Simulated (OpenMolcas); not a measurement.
## Excited-state calculation of SiNH₅ (part 1 of 2)

- system: SiNH₅
- method: RASSCF/def2-SVP (OpenMolcas 26.06)

The geometry comes from this level: PBE0-D4/def2-TZVP.

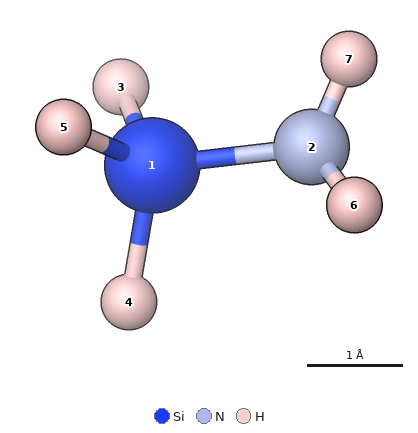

Figure 1. The input geometry (ball-and-stick view, seen at a tilt; atoms are numbered from 1 in the order of the input). Bond lengths as drawn: H–N 1.01 Å, H–Si 1.49 Å and N–Si 1.72 Å.

Input file:
```
* H5NSi RASSCF
&gateway
xbas
Si.def2-SVP
N.def2-SVP
H.def2-SVP
End of Basis
zmat
Si1
N2 1 1.72011
H3 1 1.48576 2 107.8841
H4 1 1.485776 3 110.49742 2 -117.72845
H5 1 1.4941 3 107.29691 4 -116.66494
H6 2 1.007317 1 119.62944 3 -168.63249
H7 2 1.007324 6 110.66576 1 145.30845
End of ZMAT
ricd
&seward
&rasscf
fileorb=$CurrDir/step2.RasOrb
spin=1
nactel=6 2 2
inactive=10
ras1=3
ras2=0
ras3=7
ciroot=3 3 1
orblisting=Nothing
```

Run as:
```bash
export MOLCAS_MEM=1860
pymolcas step7.input > step7.log
```

Output:
```
--- Start Module: gateway ---

                                              &GATEWAY

                       available to each process: 1.9 GB of memory, 1 thread

++    Symmetry information:
      ---------------------

                    Character Table for C1

                             E
                    a        1  x, y, xy, Rz, z, xz, Ry, yz, Rx, I
--

++    Basis set information:
      ----------------------

      Basis set label: SI.DEF2-SVP.....

      Electronic valence basis set:
      ------------------
      Associated Effective Charge  14.000000 au
      Associated Actual Charge     14.000000 au
      Nuclear Model: Point charge

      Shell  nPrim  nBasis  Cartesian Spherical Contaminant
         s      10       4        X
         p       7       3        X
         d       1       1                 X

      Basis set label: N.DEF2-SVP.....

      Electronic valence basis set:
      ------------------
      Associated Effective Charge   7.000000 au
      Associated Actual Charge      7.000000 au
      Nuclear Model: Point charge

      Shell  nPrim  nBasis  Cartesian Spherical Contaminant
         s       7       3        X
         p       4       2        X
         d       1       1                 X

      Basis set label: H.DEF2-SVP.....

      Electronic valence basis set:
      ------------------
      Associated Effective Charge   1.000000 au
      Associated Actual Charge      1.000000 au
      Nuclear Model: Point charge

      Shell  nPrim  nBasis  Cartesian Spherical Contaminant
         s       4       2        X
         p       1       1        X
--

++    Molecular structure info:
      -------------------------

                    ************************************************
                    **** Cartesian Coordinates / bohr, angstrom ****
                    ************************************************

     Center  Label                x              y              z                     x              y              z
        1      SI1              0.000000       0.000000       0.000000              0.000000       0.000000       0.000000
        2      N2               0.000000       0.000000       3.250537              0.000000       0.000000       1.720110
        3      H3               2.672011       0.000000      -0.862217              1.413968       0.000000      -0.456266
        4      H4              -1.311434      -2.327932      -0.862617             -0.693981      -1.231888      -0.456477
        5      H5              -1.280897       2.191739      -1.235878             -0.677821       1.159819      -0.653998
        6      H6              -1.622188      -0.326133       4.191632             -0.858425      -0.172582       2.218116
        7      H7               1.082501       1.251633       4.191372              0.572835       0.662336       2.217978

                    ***************************************
                    *    InterNuclear Distances / bohr    *
                    ***************************************

               1 SI1           2 N2            3 H3            4 H4            5 H5            6 H6
    1 SI1      0.000000
    2 N2       3.250537        0.000000
    3 H3       2.807679        4.904528        0.000000
    4 H4       2.807710        4.904810        4.613795        0.000000
    5 H5       2.823440        5.154836        4.535287        4.535161        0.000000
    6 H6       4.506399        1.903553        6.639872        5.445107        5.992831        0.000000
    7 H7       4.506217        1.903566        5.443518        6.639805        5.993704        3.131244

               7 H7
    7 H7       0.000000

                    *******************************************
                    *    InterNuclear Distances / angstrom    *
                    *******************************************

               1 SI1           2 N2            3 H3            4 H4            5 H5            6 H6
    1 SI1      0.000000
    2 N2       1.720110        0.000000
    3 H3       1.485760        2.595364        0.000000
    4 H4       1.485776        2.595514        2.441515        0.000000
    5 H5       1.494100        2.727822        2.399971        2.399904        0.000000
    6 H6       2.384684        1.007317        3.513669        2.881427        3.171270        0.000000
    7 H7       2.384587        1.007324        2.880586        3.513634        3.171732        1.656983

               7 H7
    7 H7       0.000000

                    **************************************
                    *    Valence Bond Angles / degree    *
                    **************************************
                          Atom centers                 Phi
                      3 H3       1 SI1      4 H4       110.50
                      3 H3       1 SI1      5 H5       107.30
                      4 H4       1 SI1      5 H5       107.29
                      6 H6       2 N2       7 H7       110.67
--

            Nuclear Potential Energy             64.83984799 au

--- Stop Module: gateway /rc=_RC_ALL_IS_WELL_ ---

--- Start Module: seward ---

                                              &SEWARD

                       available to each process: 1.9 GB of memory, 1 thread

               SEWARD will generate:
                  Multipole Moment integrals up to order  2
                  Kinetic Energy integrals
                  Nuclear Attraction integrals (point charge)
                  One-Electron Hamiltonian integrals
                  Velocity integrals
                  Orbital angular momentum around ( -0.0099   0.0169   1.0843 )
                  Velocity quadrupole around ( -0.0099   0.0169   1.0843 )
                  RI decomposed two-electron repulsion integrals stored Cholesky style
                   - acCD auxiliary basis
                   - CD Threshold:   1.00E-04

                   Integrals are discarded if absolute value <: 1.00E-14
                   Integral cutoff threshold is set to       <: 1.00E-16

            Nuclear Potential Energy             64.83984799 au

      Basis set specifications :
      Symmetry species         a
      Basis functions           57

--- Stop Module: seward /rc=_RC_ALL_IS_WELL_ ---

--- Start Module: rasscf ---

                                              &RASSCF

                       available to each process: 1.9 GB of memory, 1 thread

      Header of the ONEINT file:
      --------------------------

      OrdInt status: non-squared

      Cartesian coordinates in angstrom:
      -----------------------------------------------------
      No.  Label        X            Y            Z
      -----------------------------------------------------
       1   SI1        0.00000000   0.00000000   0.00000000
       2   N2         0.00000000   0.00000000   1.72011000
       3   H3         1.41396757   0.00000000  -0.45626580
       4   H4        -0.69398116  -1.23188844  -0.45647708
       5   H5        -0.67782146   1.15981850  -0.65399841
       6   H6        -0.85842467  -0.17258227   2.21811601
       7   H7         0.57283510   0.66233572   2.21797843
      -----------------------------------------------------
      Nuclear repulsion energy =   64.83984799

++    Wave function specifications:
      -----------------------------

      Number of closed shell electrons          20
      Number of electrons in active shells       6
      Max number of holes in RAS1 space          2
      Max nr of electrons in RAS3 space          2
      Number of inactive orbitals               10
      Number of active orbitals                 10
      Number of secondary orbitals              37
      Spin quantum number                      0.0
      State symmetry                             1
--

++    Orbital specifications:
      -----------------------

      Symmetry species                           1
                                                 a
      Frozen orbitals                            0
      Inactive orbitals                         10
      Active orbitals                           10
      RAS1 orbitals                              3
      RAS2 orbitals                              0
      RAS3 orbitals                              7
      Secondary orbitals                        37
      Deleted orbitals                           0
      Number of basis functions                 57
--

++    CI expansion specifications:
      ----------------------------

      Number of CSFs                           253
      Number of spin combinations              316
      Number of determinants                   610
      Number of root(s) required                 3
      Root chosen for geometry opt.              3
      CI roots used                              1     2     3
      weights                                0.333 0.333 0.333
      highest root included in the CI            3
      max. size of the explicit Hamiltonian    200
--

++    Optimization specifications:
      ----------------------------

      RASSCF algorithm: LK RI/DF
      Maximum number of macro iterations       200
      Maximum number of SX iterations          100
      Threshold for RASSCF energy            1.000E-08
      Threshold for max MO rotation          1.000E-01
      Threshold for max BLB element          1.000E-04
      Level shift parameter                  5.000E-01
      Make Quasi-Newton update
--

      The MO-coefficients are taken from the file:
      step2.RasOrb
      Title: RASSCF average (pseudo-natural) orbitals

      Total molecular charge    0.00

      ************************************************************************************************************************
      *                                            Wave function control section                                             *
      ************************************************************************************************************************

                                         RASSCF iterations: Energy and convergence statistics
                                         ----------------------------------------------------

          iter iter root      energy       change     param      element    value   shift minimum  type update hh:mm:ss
 Nr of preliminary CI iterations:   3
 ###############################################################################
 ###    WARNING: Large orbital rotation.                                     ###
 ###############################################################################
      Molecular orbital  20 of symmetry 1 MO space 2  weight is    0.411892
        1   1   30    0  -345.99241788    0.00E+00  -3.88E-01*  11  35 1  7.04E-03*  0.37   0.00    SX    NO    0:00:00
        2   4   12    0  -346.00805941   -1.56E-02* -2.08E-01*  12  19 1 -7.40E-03*  0.37   0.00    SX    NO    0:00:00
        3   3   14    0  -346.01247079   -4.41E-03*  1.44E-01*  12  19 1 -9.87E-03*  0.37   0.00    SX    NO    0:00:00
        4   4   12    0  -346.01416509   -1.69E-03*  9.43E-02   12  19 1 -1.12E-02*  0.37   0.00    SX    NO    0:00:00
        5   4   12    0  -346.01490465   -7.40E-04*  8.95E-02   12  19 1 -1.19E-02*  0.37   2.50    LS   YES    0:00:00
        6   4   12    0  -346.01534142   -4.37E-04*  8.45E-02   12  19 1 -1.26E-02*  0.37   1.91    QN   YES    0:00:00
        7   4   13    0  -346.01574641   -4.05E-04* -1.01E-01*  12  19 1 -1.34E-02*  0.37   2.24    QN   YES    0:00:00
        8   4   14    0  -346.01629896   -5.53E-04* -9.09E-02   12  19 1 -1.43E-02*  0.37   2.50    LS   YES    0:00:00
        9   4   16    0  -346.01658190   -2.83E-04* -8.54E-02   12  19 1 -1.48E-02*  0.37   2.50    LS   YES    0:00:00
       10   4   16    0  -346.01664076   -5.89E-05* -2.72E-02   12  19 1 -1.49E-02*  0.37   0.77    QN   YES    0:00:00
       11   4   17    0  -346.01734841   -7.08E-04*  1.14E-01*  12  19 1 -1.45E-02*  0.37   2.50    QN   YES    0:00:00
       12   5   22    0  -346.01962222   -2.27E-03*  7.57E-02    8  23 1 -2.59E-02*  0.38   1.31    QN   YES    0:00:00
       13   5   24    0  -346.01908653    5.36E-04*  3.07E-02   13  16 1 -8.91E-03*  0.38   0.28    LS   YES    0:00:00
       14   4   23    0  -346.01964598   -5.59E-04*  1.39E-01*   8  23 1  1.76E-02*  0.38   1.50    QN   YES    0:00:00
       15   5   18    0  -346.01632209    3.32E-03*  5.48E-02    8  23 1  2.15E-02*  0.37   0.12    LS   YES    0:00:00
       16   4   20    0  -346.01866409   -2.34E-03*  2.88E-02    8  30 1 -1.88E-02*  0.37   1.65    LS   YES    0:00:00
       17   4   22    0  -346.01940931   -7.45E-04*  8.38E-02   12  19 1 -7.87E-03*  0.38   2.50    QN   YES    0:00:00
       18   4   21    0  -346.01995702   -5.48E-04*  7.78E-02   12  19 1 -7.02E-03*  0.38   2.50    LS   YES    0:00:00
       19   4   21    0  -346.01998929   -3.23E-05*  5.30E-02    8  23 1  8.02E-03*  0.38   0.54    QN   YES    0:00:00
       20   5   22    0  -346.02020572   -2.16E-04*  6.17E-02    8  23 1  5.33E-03*  0.38   2.50    LS   YES    0:00:00
       21   4   23    0  -346.02013514    7.06E-05*  2.76E-02   13  16 1 -5.96E-03*  0.38   0.29    LS   YES    0:00:00
       22   4   22    0  -346.02021287   -7.77E-05*  4.32E-02    8  23 1  1.38E-02*  0.38   1.51    QN   YES    0:00:00
       23   5   21    0  -346.02014923    6.36E-05*  8.47E-03    8  23 1  1.70E-02*  0.38   0.31    SX   YES    0:00:00
       24   4   20    0  -346.02032674   -1.78E-04*  1.17E-02   12  19 1 -6.79E-03*  0.37   2.50    LS   YES    0:00:00
       25   4   20    0  -346.02019742    1.29E-04* -2.72E-02    8  30 1 -1.35E-02*  0.37   0.23    QN   YES    0:00:00
       26   5   21    0  -346.02064207   -4.45E-04* -3.42E-02    8  30 1 -1.05E-02*  0.37   2.50    LS   YES    0:00:00
       27   4   23    0  -346.02057146    7.06E-05* -1.55E-02   13  16 1 -6.50E-03*  0.38   0.30    LS   YES    0:00:00
       28   4   22    0  -346.02069448   -1.23E-04*  1.48E-01*  13  16 1 -5.47E-03*  0.38   1.40    QN   YES    0:00:00
       29   5   16    0  -346.01653296    4.16E-03*  6.86E-02   12  19 1 -1.36E-02*  0.37   0.04    LS   YES    0:00:00
       30   4   21    0  -346.01945111   -2.92E-03*  4.18E-02    8  23 1 -3.03E-02*  0.37   1.75    LS   YES    0:00:00
       31   4   20    0  -346.02044713   -9.96E-04*  4.19E-02    8  30 1 -1.62E-02*  0.37   2.50    QN   YES    0:00:00
       32   4   22    0  -346.02083458   -3.87E-04*  4.95E-02    8  23 1 -8.98E-03*  0.37   2.50    LS   YES    0:00:00
       33   5   23    0  -346.02035194    4.83E-04*  2.66E-02   12  19 1  7.54E-03*  0.38   0.13    LS   YES    0:00:00
       34   4   23    0  -346.02074840   -3.96E-04*  1.10E-01*   8  23 1  9.37E-03*  0.38   1.71    QN   YES    0:00:00
       35   5   26    0  -346.01685595    3.89E-03*  6.35E-02   12  19 1  2.14E-02*  0.38  -0.17    LS   YES    0:00:00
       36   4   23    0  -346.01988848   -3.03E-03* -1.22E-01*   8  23 1  2.30E-02*  0.38   1.87    QN   YES    0:00:00
       37   4   20    0  -346.01968505    2.03E-04* -4.46E-02    8  23 1  7.47E-03*  0.37   0.35    LS   YES    0:00:00
       38   5   22    0  -346.02070059   -1.02E-03*  6.30E-02    8  30 1 -1.48E-02*  0.37   1.39    QN   YES    0:00:00
       39   4   20    0  -346.01941624    1.28E-03*  5.27E-02    8  30 1 -1.12E-02*  0.37  -0.50    LS   YES    0:00:00
       40   4   21    0  -346.02059194   -1.18E-03*  2.04E-01*   8  30 1 -1.70E-02*  0.37   2.42    QN   YES    0:00:00
       41   5   26    0  -346.01497685    5.62E-03*  8.46E-02   12  19 1  2.25E-02*  0.38   0.14    LS   YES    0:00:00
       42   4   24    0  -346.01936436   -4.39E-03*  2.48E-01*   8  23 1  3.04E-02*  0.38   1.61    QN   YES    0:00:00
       43   5   18    0  -346.01516088    4.20E-03*  8.90E-02    7  56 1 -1.12E-02*  0.37   0.24    LS   YES    0:00:00
       44   4   22    0  -346.01941671   -4.26E-03*  4.05E-02    8  23 1 -3.47E-02*  0.37   1.54    LS   YES    0:00:00
       45   4   21    0  -346.02042174   -1.01E-03*  3.36E-02    8  30 1 -1.76E-02*  0.37   2.50    QN   YES    0:00:00
       46   4   21    0  -346.02089610   -4.74E-04*  4.04E-02    8  30 1 -7.88E-03*  0.37   2.50    LS   YES    0:00:00
       47   4   22    0  -346.02078294    1.13E-04*  1.84E-02   13  16 1 -4.95E-03*  0.38   0.29    LS   YES    0:00:00
       48   4   22    0  -346.02092997   -1.47E-04*  1.11E-01*   8  23 1  5.00E-03*  0.38   1.44    QN   YES    0:00:00
       49   5   20    0  -346.01890864    2.02E-03*  5.47E-02    8  30 1 -1.11E-02*  0.37   0.08    LS   YES    0:00:00
```

Cost: the OpenMolcas run behind this (7 atoms in its input) took 22 s of wall time on one thread of Intel Xeon Platinum 8259CL (Skylake/Cascade Lake). The host was shared, so the time is rough.
